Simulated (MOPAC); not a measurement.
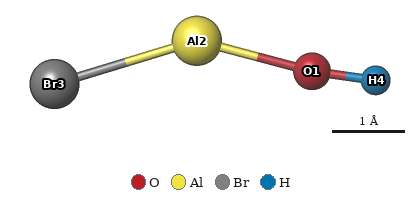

Figure 1. The structure (ball-and-stick view, seen on its broad side; atoms are numbered from 1 in the order of the input). Sticks mark near contacts. Bond lengths as drawn: Al–Br 2.09 Å, Al–O 1.67 Å and H–O 0.90 Å.

Frequency calculation, with input and output: AlHBrO

- system: AlHBrO, multiplicity 2
- method: PM7-, unrestricted (MOPAC 23.2.5)

The geometry was optimised with PM7-.

**Input (job.mop)**
```
FORCE DOUBLET THERMO PM7- THREADS=1 AUX(PRECISION=6)
job AlBrHO

O     -0.674441 +1     0.674210 +1    -0.598191 +1
Al     0.124477 +1    -0.288688 +1     0.511765 +1
Br     1.724916 +1    -1.569021 +1     0.926510 +1
H     -1.174732 +1     1.214683 +1    -1.119446 +1
```

Launch command:
```bash
mopac job.mop
```

**Log**
```
MOPAC v23.2.5
PM7- CALCULATION RESULTS

 *  PM7        - The PM7 Hamiltonian to be used
 *  DOUBLET    - SPIN STATE DEFINED AS A DOUBLET
 *  FORCE      - FORCE CALCULATION SPECIFIED
 *  THREADS=1  - MULTI-THREADING NOT USED
 *  AUX        - OUTPUT AUXILIARY INFORMATION
 *  THERMO     - THERMODYNAMIC QUANTITIES TO BE CALCULATED
FORCE DOUBLET THERMO PM7- THREADS=1 AUX(PRECISION=6)
 job AlBrHO

   ATOM   CHEMICAL          X               Y               Z
  NUMBER   SYMBOL      (ANGSTROMS)     (ANGSTROMS)     (ANGSTROMS)

     1       O         -0.67444100  *   0.67421000  *  -0.59819100  *
     2      Al          0.12447700  *  -0.28868800  *   0.51176500  *
     3      Br          1.72491600  *  -1.56902100  *   0.92651000  *
     4       H         -1.17473200  *   1.21468300  *  -1.11944600  *

          CARTESIAN COORDINATES

    NO.       ATOM           X           Y           Z

     1         O         -0.6744      0.6742     -0.5982
     2        Al          0.1245     -0.2887      0.5118
     3        Br          1.7249     -1.5690      0.9265
     4         H         -1.1747      1.2147     -1.1194

           Empirical Formula: H O Al Br  =     4 atoms

      MOLECULAR POINT GROUP   :   Cs

 DOUBLET STATE CALCULATION

          UHF CALCULATION, NO. OF ALPHA ELECTRONS =    9
                           NO. OF BETA  ELECTRONS =    8

          HEAT OF FORMATION =     -83.421029 KCALS/MOLE

          CARTESIAN COORDINATE DERIVATIVES

   NUMBER  ATOM         X            Y            Z

     1       O      0.003763     0.002701     0.005225
     2      Al      0.000899     0.000004    -0.001231
     3      Br     -0.004746    -0.001724    -0.000350
     4       H      0.000085    -0.000980    -0.003644

 DIPOLE           X         Y         Z       TOTAL
 POINT-CHG.     0.444     0.209    -0.000     0.490
 HYBRID        -2.322     0.983     0.000     2.522
 SUM           -1.879     1.192    -0.000     2.225

          GRADIENT NORM =   0.00954

          MOLECULAR WEIGHT =  123.89

          ROTATIONAL CONSTANTS IN CM(-1)

          A =    3.63193389   B =    0.07288387   C =    0.07145004

           PRINCIPAL MOMENTS OF INERTIA IN UNITS OF 10**(-40)*GRAM-CM**2

          A =        7.7074   B =      384.0734   C =      391.7808

          ORIENTATION OF MOLECULE IN FORCE CALCULATION

    NO.       ATOM         X         Y         Z

     1          O      -2.5816   -0.7102    0.0000
     2         Al      -0.9090   -0.7102    0.0000
     3         Br       0.8678    0.3923    0.0000
     4          H      -3.4776   -0.8161   -0.0001

    FIRST DERIVATIVES WILL BE USED IN THE CALCULATION OF SECOND DERIVATIVES

          ESTIMATED TIME TO COMPLETE CALCULATION =        0.19 SECONDS

    FOR POINT-GROUP Cs   THERE ARE   2 UNIQUE SYMMETRY FUNCTIONS.

 STEP:   1 TIME =     0.01 SECS, INTEGRAL =      0.01 TIME LEFT: 172799.98
 STEP:   2 TIME =     0.01 SECS, INTEGRAL =      0.02 TIME LEFT: 172799.98
 STEP:   3 TIME =     0.01 SECS, INTEGRAL =      0.02 TIME LEFT: 172799.97
 STEP:   4 TIME =     0.01 SECS, INTEGRAL =      0.03 TIME LEFT: 172799.96
 STEP:   5 TIME =     0.01 SECS, INTEGRAL =      0.04 TIME LEFT: 172799.95
 STEP:   6 TIME =     0.01 SECS, INTEGRAL =      0.05 TIME LEFT: 172799.95
 STEP:   7 TIME =     0.01 SECS, INTEGRAL =      0.05 TIME LEFT: 172799.94
 STEP:   8 TIME =     0.01 SECS, INTEGRAL =      0.06 TIME LEFT: 172799.93
 STEP:   9 TIME =     0.01 SECS, INTEGRAL =      0.07 TIME LEFT: 172799.92
 STEP:  10 TIME =     0.01 SECS, INTEGRAL =      0.08 TIME LEFT: 172799.91
 STEP:  11 TIME =     0.01 SECS, INTEGRAL =      0.09 TIME LEFT: 172799.91
 STEP:  12 TIME =     0.01 SECS, INTEGRAL =      0.10 TIME LEFT: 172799.89

(To convert to Hartree/Bohr^2, multiply by (10^(-21) x N x a0^2)/(4.184 x 627.51) =  0.0642)

           FORCE MATRIX IN MILLIDYNES/ANGSTROM

                  O  1      Al  2      Br  3       H  4
 ------------------------------------------------------
     O    1  10.248836
    Al    2   6.108164   9.181129
    Br    3   0.536705   3.226561   3.588333
     H    4   3.757492   0.612539   0.055203   4.298751

          HEAT OF FORMATION =     -83.421029 KCALS/MOLE

          ZERO POINT ENERGY       8.083 KCAL/MOL

           NORMAL COORDINATE ANALYSIS (Total motion = 1 Angstrom)

   Root No.       1         2         3         4         5         6

                 1 A'      2 A'      3 A'      1 A"      4 A'      5 A'

                 158.2     480.1     584.6     591.4    1081.5    2758.5

           1   -0.0965    0.1663    0.0366    0.0000    0.3725   -0.0567
           2   -0.2023    0.0382   -0.0921   -0.0000    0.0070   -0.0056
           3    0.0000    0.0000   -0.0000   -0.0818    0.0000    0.0000
           4   -0.0921    0.1364    0.0141    0.0000   -0.2596   -0.0018
           5    0.1855    0.1512    0.0507    0.0000   -0.0175   -0.0008
           6   -0.0000   -0.0000    0.0000    0.0114   -0.0000   -0.0000
           7    0.0512   -0.0822   -0.0113   -0.0000    0.0086    0.0002
           8   -0.0157   -0.0527   -0.0092   -0.0000    0.0053    0.0001
           9    0.0000    0.0000   -0.0000    0.0011    0.0000   -0.0000
          10   -0.0590    0.2265   -0.0596   -0.0000    0.3516    0.9356
          11   -0.5118   -0.4770    0.8315    0.0000   -0.0627    0.0992
          12    0.0000    0.0000   -0.0000    0.9057    0.0000    0.0000

           MASS-WEIGHTED COORDINATE ANALYSIS (NORMAL COORDINATES)

   Root No.       1         2         3         4         5         6

                 1 A'      2 A'      3 A'      1 A"      4 A'      5 A'

                 158.2     480.1     584.6     591.4    1081.5    2758.5

           1   -0.2462    0.4104    0.1505    0.0000    0.7284   -0.2334
           2   -0.5162    0.0942   -0.3779   -0.0000    0.0137   -0.0232
           3    0.0000    0.0000   -0.0000   -0.3379    0.0000    0.0000
           4   -0.3051    0.4371    0.0752    0.0000   -0.6593   -0.0097
           5    0.6147    0.4845    0.2704    0.0000   -0.0443   -0.0042
           6   -0.0000   -0.0000    0.0000    0.0613   -0.0000   -0.0000
           7    0.2917   -0.4534   -0.1041   -0.0000    0.0378    0.0015
           8   -0.0894   -0.2905   -0.0843   -0.0000    0.0231    0.0013
           9    0.0000    0.0000   -0.0000    0.0101    0.0000   -0.0000
          10   -0.0378    0.1403   -0.0614   -0.0000    0.1726    0.9666
          11   -0.3278   -0.2954    0.8568    0.0000   -0.0308    0.1025
          12    0.0000    0.0000   -0.0000    0.9391    0.0000    0.0000

          DESCRIPTION OF VIBRATIONS

 VIBRATION          1    1A'         ATOM PAIR     ENERGY CONTRIBUTION    RADIAL
 FREQUENCY           158.23         O 1 -- Al2         +45.2% (183.5%)      0.3%
 TRANSITION DIPOLE   0.1585         Al2 -- Br3         +28.3% (145.2%)      2.2%
 TRAVEL (Ang.)       0.2252         O 1 -- H 4         +26.5% (140.6%)     66.5%
 REDUCED MASS        8.4007
 EFFECTIVE MASS     52.6521
 FORCE CONSTANT      0.1239

 VIBRATION          2    2A'         ATOM PAIR     ENERGY CONTRIBUTION    RADIAL
 FREQUENCY           480.07         Al2 -- Br3         +43.5% (107.8%)     97.4%
 TRANSITION DIPOLE   1.4901         O 1 -- Al2         +29.1% ( 88.1%)      0.5%
 TRAVEL (Ang.)       0.1076         O 1 -- H 4         +27.4% ( 85.4%)     43.9%
 REDUCED MASS       12.1252
 EFFECTIVE MASS     39.5645
 FORCE CONSTANT      1.6465

 VIBRATION          3    3A'         ATOM PAIR     ENERGY CONTRIBUTION    RADIAL
 FREQUENCY           584.58         O 1 -- H 4         +83.0% ( 93.3%)      0.3%
 TRANSITION DIPOLE   1.1052         O 1 -- Al2         +10.9% ( 33.9%)      1.3%
 TRAVEL (Ang.)       0.3127         Al2 -- Br3          +6.1% ( 25.2%)     72.9%
 REDUCED MASS        1.1798
 EFFECTIVE MASS      5.3255
 FORCE CONSTANT      0.2375

 VIBRATION          4    1A"         ATOM PAIR     ENERGY CONTRIBUTION    RADIAL
 FREQUENCY           591.44         O 1 -- H 4         +98.6% ( 99.6%)      0.0%
 TRANSITION DIPOLE   0.4534         O 1 -- Al2          +1.4% ( 11.9%)      0.0%
 TRAVEL (Ang.)       0.3388
 REDUCED MASS        0.9930
 EFFECTIVE MASS      1.8654
 FORCE CONSTANT      0.2047

 VIBRATION          5    4A'         ATOM PAIR     ENERGY CONTRIBUTION    RADIAL
 FREQUENCY          1081.49         O 1 -- Al2         +66.6% (105.4%)     99.8%
 TRANSITION DIPOLE   4.3569         O 1 -- H 4         +20.4% ( 58.3%)     99.9%
 TRAVEL (Ang.)       0.0804         Al2 -- Br3         +13.0% ( 46.5%)     80.4%
 REDUCED MASS        9.6506
 EFFECTIVE MASS     21.2853
 FORCE CONSTANT      6.6504

 VIBRATION          6    5A'         ATOM PAIR     ENERGY CONTRIBUTION    RADIAL
 FREQUENCY          2758.52         O 1 -- H 4         +99.3% (100.0%)    100.0%
 TRANSITION DIPOLE   2.2308         O 1 -- Al2          +0.7% (  8.7%)     99.3%
 TRAVEL (Ang.)       0.1606
 REDUCED MASS        0.9483
 EFFECTIVE MASS      1.4067
 FORCE CONSTANT      4.2514

      SYMMETRY NUMBER FOR POINT-GROUP Cs  =  1

          SYSTEM IS A GROUND STATE

 job AlBrHO

          MOLECULE IS NOT LINEAR

          THERE ARE  6 GENUINE VIBRATIONS IN THIS SYSTEM
          THIS THERMODYNAMICS CALCULATION IS LIMITED TO
          MOLECULES WHICH HAVE NO INTERNAL ROTATIONS

                    CALCULATED THERMODYNAMIC PROPERTIES
                                          *
   TEMP. (K)   PARTITION FUNCTION   H.O.F.    ENTHALPY  HEAT CAPACITY ENTROPY
                                   KCAL/MOL   CAL/MOLE    CAL/K/MOL  CAL/K/MOL

 298.00  VIB.     0.2355D+01                   770.1380     5.5968     4.2867
         ROT.     0.3842D+05                   888.2803     2.9808    23.9582
         INT.     0.9048D+05                  1658.4183     8.5776    28.2450
         TRA.     0.1333D+28                  1480.4672     4.9680    40.3544
         TOT.                      -83.421    3138.8855    13.5456    68.5994

 200.00  VIB.     0.1565D+01                   309.0416     3.7014     2.4356
         ROT.     0.2112D+05                   596.1613     2.9808    22.7696
         INT.     0.3306D+05                   905.2028     6.6822    25.2052
         TRA.     0.7330D+27                   993.6021     4.9680    38.3733
         TOT.                      -84.661    1898.8050    11.6502    63.5785

 210.00  VIB.     0.1628D+01                   347.1766     3.9247     2.6217
         ROT.     0.2273D+05                   625.9693     2.9808    22.9150
         INT.     0.3700D+05                   973.1459     6.9055    25.5367
         TRA.     0.7887D+27                  1043.2822     4.9680    38.6157
         TOT.                      -84.543    2016.4281    11.8735    64.1523

 220.00  VIB.     0.1694D+01                   387.5148     4.1419     2.8093
         ROT.     0.2437D+05                   655.7774     2.9808    23.0537
         INT.     0.4129D+05                  1043.2922     7.1227    25.8629
         TRA.     0.8457D+27                  1092.9623     4.9680    38.8468
         TOT.                      -84.424    2136.2546    12.0907    64.7097

 230.00  VIB.     0.1765D+01                   429.9931     4.3526     2.9981
         ROT.     0.2605D+05                   685.5855     2.9808    23.1862
         INT.     0.4596D+05                  1115.5786     7.3334    26.1842
         TRA.     0.9040D+27                  1142.6424     4.9680    39.0676
         TOT.                      -84.302    2258.2211    12.3014    65.2518

 240.00  VIB.     0.1839D+01                   474.5437     4.5563     3.1876
         ROT.     0.2777D+05                   715.3935     2.9808    23.3130
         INT.     0.5105D+05                  1189.9372     7.5371    26.5007
         TRA.     0.9636D+27                  1192.3226     4.9680    39.2790
         TOT.                      -84.178    2382.2598    12.5051    65.7797

 250.00  VIB.     0.1917D+01                   521.0958     4.7529     3.3776
         ROT.     0.2952D+05                   745.2016     2.9808    23.4347
         INT.     0.5659D+05                  1266.2974     7.7337    26.8124
         TRA.     0.1024D+28                  1242.0027     4.9680    39.4819
         TOT.                      -84.052    2508.3000    12.7017    66.2942

 260.00  VIB.     0.2000D+01                   569.5773     4.9422     3.5678
         ROT.     0.3131D+05                   775.0097     2.9808    23.5516
         INT.     0.6261D+05                  1344.5870     7.9230    27.1194
         TRA.     0.1086D+28                  1291.6828     4.9680    39.6767
         TOT.                      -83.924    2636.2698    12.8910    66.7961

 270.00  VIB.     0.2087D+01                   619.9161     5.1243     3.7577
         ROT.     0.3313D+05                   804.8177     2.9808    23.6641
         INT.     0.6914D+05                  1424.7338     8.1051    27.4219
         TRA.     0.1150D+28                  1341.3629     4.9680    39.8642
         TOT.                      -83.794    2766.0967    13.0731    67.2861

 280.00  VIB.     0.2178D+01                   672.0401     5.2993     3.9473
         ROT.     0.3499D+05                   834.6258     2.9808    23.7725
         INT.     0.7622D+05                  1506.6659     8.2801    27.7198
         TRA.     0.1214D+28                  1391.0430     4.9680    40.0449
         TOT.                      -83.662    2897.7089    13.2481    67.7647

 290.00  VIB.     0.2275D+01                   725.8789     5.4673     4.1362
         ROT.     0.3688D+05                   864.4339     2.9808    23.8771
         INT.     0.8389D+05                  1590.3127     8.4481    28.0133
         TRA.     0.1280D+28                  1440.7231     4.9680    40.2192
         TOT.                      -83.529    3031.0358    13.4161    68.2325

 300.00  VIB.     0.2376D+01                   781.3633     5.6285     4.3243
         ROT.     0.3880D+05                   894.2419     2.9808    23.9782
         INT.     0.9220D+05                  1675.6052     8.6093    28.3025
         TRA.     0.1347D+28                  1490.4032     4.9680    40.3876
         TOT.                      -83.394    3166.0084    13.5773    68.6901

 310.00  VIB.     0.2482D+01                   838.4263     5.7830     4.5114
         ROT.     0.4076D+05                   924.0500     2.9808    24.0759
         INT.     0.1012D+06                  1762.4763     8.7639    28.5873
         TRA.     0.1415D+28                  1540.0833     4.9680    40.5505
         TOT.                      -83.257    3302.5596    13.7319    69.1378

 320.00  VIB.     0.2594D+01                   897.0030     5.9313     4.6973
         ROT.     0.4275D+05                   953.8580     2.9808    24.1706
         INT.     0.1109D+06                  1850.8611     8.9121    28.8679
         TRA.     0.1484D+28                  1589.7634     4.9680    40.7083
         TOT.                      -83.119    3440.6245    13.8801    69.5761

 330.00  VIB.     0.2711D+01                   957.0310     6.0733     4.8820
         ROT.     0.4477D+05                   983.6661     2.9808    24.2623
         INT.     0.1214D+06                  1940.6971     9.0541    29.1443
         TRA.     0.1554D+28                  1639.4435     4.9680    40.8611
         TOT.                      -82.980    3580.1406    14.0221    70.0055

 340.00  VIB.     0.2834D+01                  1018.4500     6.2095     5.0654
         ROT.     0.4682D+05                  1013.4742     2.9808    24.3513
         INT.     0.1327D+06                  2031.9242     9.1903    29.4166
         TRA.     0.1625D+28                  1689.1236     4.9680    41.0094
         TOT.                      -82.839    3721.0478    14.1583    70.4261

 350.00  VIB.     0.2962D+01                  1081.2027     6.3401     5.2473
         ROT.     0.4890D+05                  1043.2822     2.9808    24.4377
         INT.     0.1449D+06                  2124.4849     9.3209    29.6849
         TRA.     0.1697D+28                  1738.8037     4.9680    41.1535
         TOT.                      -82.697    3863.2887    14.2889    70.8384

 360.00  VIB.     0.3097D+01                  1145.2340     6.4653     5.4276
         ROT.     0.5101D+05                  1073.0903     2.9808    24.5216
         INT.     0.1580D+06                  2218.3243     9.4461    29.9493
         TRA.     0.1770D+28                  1788.4838     4.9680    41.2934
         TOT.                      -82.553    4006.8081    14.4141    71.2427

 370.00  VIB.     0.3238D+01                  1210.4914     6.5854     5.6064
         ROT.     0.5315D+05                  1102.8984     2.9808    24.6033
         INT.     0.1721D+06                  2313.3897     9.5662    30.2098
         TRA.     0.1844D+28                  1838.1639     4.9680    41.4295
         TOT.                      -82.408    4151.5537    14.5342    71.6393

 380.00  VIB.     0.3385D+01                  1276.9249     6.7006     5.7836
         ROT.     0.5532D+05                  1132.7064     2.9808    24.6828
         INT.     0.1873D+06                  2409.6313     9.6814    30.4664
         TRA.     0.1920D+28                  1887.8440     4.9680    41.5620
         TOT.                      -82.262    4297.4754    14.6494    72.0284

 390.00  VIB.     0.3539D+01                  1344.4871     6.8111     5.9591
         ROT.     0.5752D+05                  1162.5145     2.9808    24.7602
         INT.     0.2036D+06                  2507.0016     9.7919    30.7193
         TRA.     0.1996D+28                  1937.5242     4.9680    41.6911
         TOT.                      -82.115    4444.5257    14.7599    72.4104

 400.00  VIB.     0.3700D+01                  1413.1328     6.9173     6.1329
         ROT.     0.5974D+05                  1192.3226     2.9808    24.8357
         INT.     0.2211D+06                  2605.4554     9.8981    30.9686
         TRA.     0.2073D+28                  1987.2043     4.9680    41.8168
         TOT.                      -81.967    4592.6596    14.8661    72.7854

   *: NOTE: HEATS OF FORMATION ARE RELATIVE TO THE
            ELEMENTS IN THEIR STANDARD STATE AT 298K
              (=  Standard Enthalpy of Formation).

            Hvib:  Zero-point energy is not included.
                   frequencies of less than zero cm-1 are not included.
            Hrot = (3/2)RT
            Htra = (3/2)RT + pV = (5/2)RT

            Heat capacity is Cp, not Cv

           FORCE CONSTANT IN CARTESIAN COORDINATES (Millidynes/A)

    ATOM   CHEMICAL       X               Y               Z
   NUMBER   SYMBOL  FORCE CONSTANT  FORCE CONSTANT  FORCE CONSTANT

      1       O       10.212548        0.584491        0.379895
      2      Al        8.860071        1.445733        0.030574
      3      Br        2.578143        1.070187        0.005683
      4       H        4.246320        0.210576        0.182763

 *                    *
 * JOB ENDED NORMALLY *
 *                    *

 TOTAL JOB TIME:             0.13 SECONDS

 == MOPAC DONE ==
```

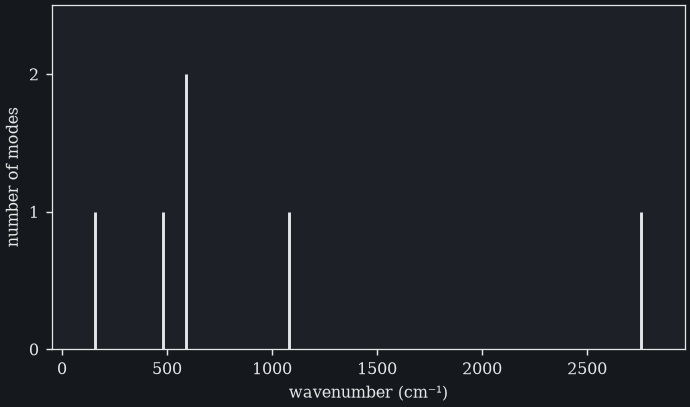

Figure 2. Harmonic vibrational wavenumbers from the force constants; neighbouring modes closer than 12 cm⁻¹ are counted in one stick. 6 modes from 158 to 2759 cm⁻¹, none imaginary.

**Key numbers**

```json
{"quantity": "outcome", "value": "converged"}
{"quantity": "heat of formation", "value": "−83.42 kcal/mol"}
{"quantity": "basis functions", "value": "23"}
{"quantity": "zero-point energy", "value": "0.012882 hartree"}
{"quantity": "wavenumbers, lowest and highest", "value": "158 and 2759 cm⁻¹"}
{"quantity": "hardware", "value": "1 thread of Intel Xeon (Granite Rapids), 64 GiB of memory available, shared host"}
{"quantity": "peak memory", "value": "0.087 GiB"}
```

MOPAC's energies along a path are heats of formation.
